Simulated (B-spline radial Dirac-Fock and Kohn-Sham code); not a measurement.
Atomic Cf, N4 (4d3/2) edge at 991.0 eV. Computed with a radial B-spline solver: first Born approximation, a Dirac–Hartree–Slater potential with a Latter tail, continuum alone (no white lines).

Before looking at the plot, say what to expect. Its caption: The generalised oscillator strength of one subshell against momentum transfer and energy above the edge (a Bethe surface; one row an energy, not to scale).

At 300 eV above the edge the optical limit (small q) is 1.69 keV⁻¹; the strength rises to 2.44 keV⁻¹ at q ≈ 4.4 bohr⁻¹ and has dropped to half near q ≈ 8.5 bohr⁻¹. At 80 eV above the edge the optical limit is 1.83 keV⁻¹.

The result:

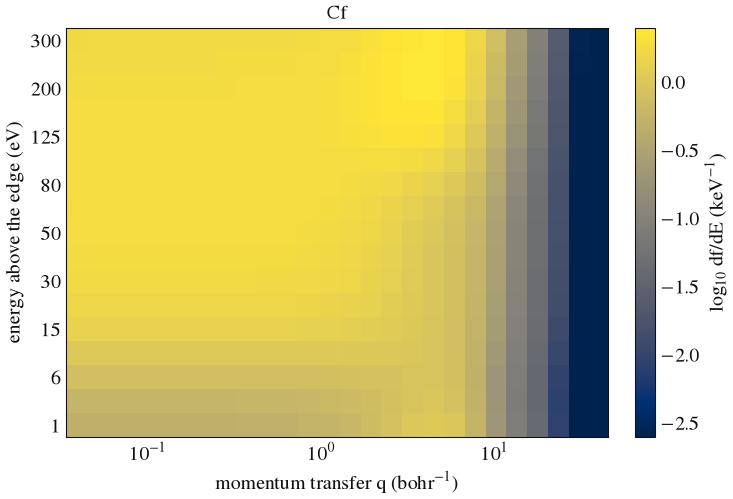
